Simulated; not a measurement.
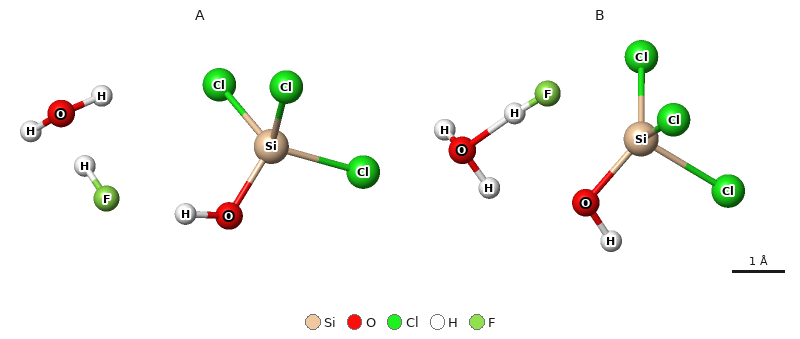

Two geometries of SiH₄O₂Cl₃F (started from a transition state, displaced along its imaginary mode), drawn at one scale. One is the start of a relaxation, the other its converged end. Style: ball-and-stick. Shown at a tilt.

Level of theory: RKS PBE0-D4/def2-TZVP. (force threshold 0.005 eV/Å; at most 200 steps)

Q: Which geometry has the lower energy?

A: Structure A is the relaxed one. The energy falls by 2.099 eV in 82 accepted moves (89 points after the start). The largest force component goes from 13 to 0.0041 eV/Å. The line search rejected the trial steps at points 16, 24, 49, 52, 56, 60, 81 of the run, counted from 0. The largest move after the best rigid fit is that of the F atom, 2.22 Å. Largest moves by element: F 2.22 Å, H 1.71 Å, O 0.93 Å, Cl 0.85 Å, Si 0.64 Å. Near-neighbour distances that change, for instance: F–Si 2.141 → 3.634 Å, F–H 0.800 → 0.968 Å, H–O 1.380 → 1.529 Å, H–O 1.052 → 0.968 Å. Among the angles between lasting bonds that change: Si–O–H 107.7° → 120.1°, O–Si–Cl 96.4° → 108.7°, Cl–Si–Cl 99.7° → 110.3°. The run took about 180 s of wall time on a shared GPU.

Hardware used: one NVIDIA H100 GPU, with 5 threads of AMD EPYC 7R13. The host and GPU were shared with other jobs. The program was a development build.
